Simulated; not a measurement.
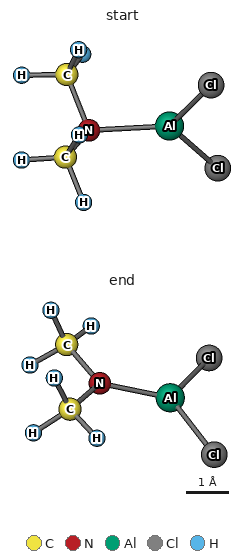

The structure of C2H6AlCl2N (coarse preliminary run) before (top) and after (bottom) a relaxation, at one scale.

A ball-and-stick model, seen at a tilt.

The start comes from a force field.

The calculation used RKS PBE-D4/def2-SVP. (force threshold 0.03 eV/Å; at most 200 steps)

Q: Summarise the run.

A: The atom that moves furthest after the best rigid fit is a Cl atom (2.58 Å). By element the largest moves are Cl 2.58 Å, H 1.18 Å, N 0.59 Å, C 0.52 Å, Al 0.17 Å. Among the contacts that change: Al–N 1.957 → 1.780 Å, Al–Cl 2.225 → 2.107 Å, C–H 1.184 → 1.108 Å, Al–Cl 2.171 → 2.107 Å. Bond angles that change, for instance: C–N–Al 108.5° → 123.2°, C–N–Al 114.4° → 123.2°, C–N–C 107.9° → 113.6°. The energy falls by 111.0 kJ/mol in 22 accepted moves (25 points after the start). The largest force component goes from 3.5 to 0.002 eV/Å. The line search rejected the trial steps at points 7, 21, 24 of the run, counted from 0. The forces were under the threshold at step 22 (counted from 0), but the run went on from there. Cost: 23 s on 4 threads of Intel Xeon 6975P-C, with other jobs on the host.
